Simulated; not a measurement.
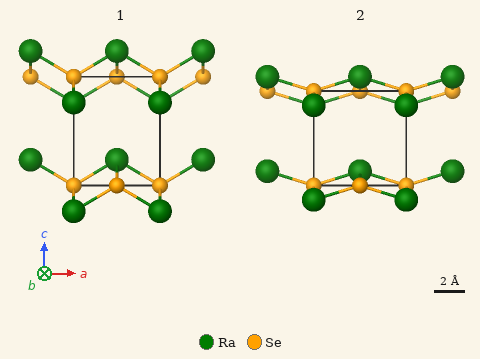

Two geometries of solid RaSe (built on the PbO type) (coarse preliminary run), drawn at one scale. One is the start of a relaxation, the other its converged end. The picture is a ball-and-stick view of the cell of the calculation, seen along the b axis.

Computed with an electronic-structure code, DFT PBEsol, scalar-relativistic, plane waves, PAW. Set-up: plane-wave cutoff 600 eV; k-point mesh 4 × 4 × 4; occupations gaussian; smearing width 0.05 eV; no spin polarisation; cell relaxed at fixed volume; force threshold 0.04 eV/Å; at most 40 steps.

### Which one is relaxed?

Structure 2 is the relaxed one. After 5 accepted moves (6 points after the start) the energy has fallen by 1.071 eV per cell of the calculation. The largest force component goes from 1.7 to 0.013 eV/Å. Pressure: −2.81 GPa at the start and −0.60 GPa at the end. The SCF was repeated once at an unchanged geometry on a basis and grid sized afresh for the cell, which shifted the energy by less than 0.05 meV per cell of the calculation at most. The largest moves relative to the cell, 0.54 Å, are those of Ra atoms. Se stays in place. The drawn cell changes at constant volume: a = b 5.768 → 6.188 Å (+7.3 %), c 7.268 → 6.314 Å (−13.1 %). Some distances before and after: Ra–Se 3.358 → 3.239 Å. Among the angles between lasting bonds that change: Se–Ra–Se 118.3° → 145.6°, Ra–Se–Ra 118.3° → 145.6°, Ra–Se–Ra 105.2° → 95.0°. The space group stays P4/nmm (No. 129). The run took roughly 7 core-minutes on a shared host.
